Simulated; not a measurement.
# Layer-resolved density of states of La/Pb(111)

The density of states of La/Pb(111), projected onto the atoms of each layer (PBE, 5 × 5 k-points in the plane). Symbols along the top name the layers, the dashed line is the Fermi level. The brightest or darkest 1 % of values share one colour.

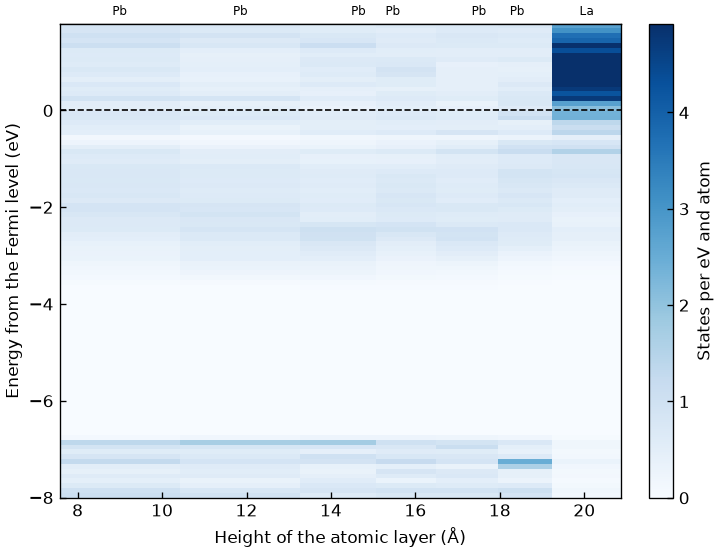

Within 1 eV of the Fermi level the La layer at 20.1 Å (one atom a cell, where full layers have four) has the most states, 9.03 per eV and atom, and the Pb layers at 11.9 and 14.7 Å the fewest, 0.47. There is one La atom to 42.4 Å² of surface. La sits on the upper face alone, at bridge sites; whether it would rather sit elsewhere isn't told here. The lower face is bare. Only some of the empty bands were computed, so the map stops below the last of them and may lack states near its top. Spin–orbit coupling is left out.

Measured cost: 17 min on 4 threads of Arm Neoverse V2, shared host (relaxation of atoms and DOS, PBE, LaPb16, 17 atoms, k-mesh 5×5×1, cutoff 420 eV).
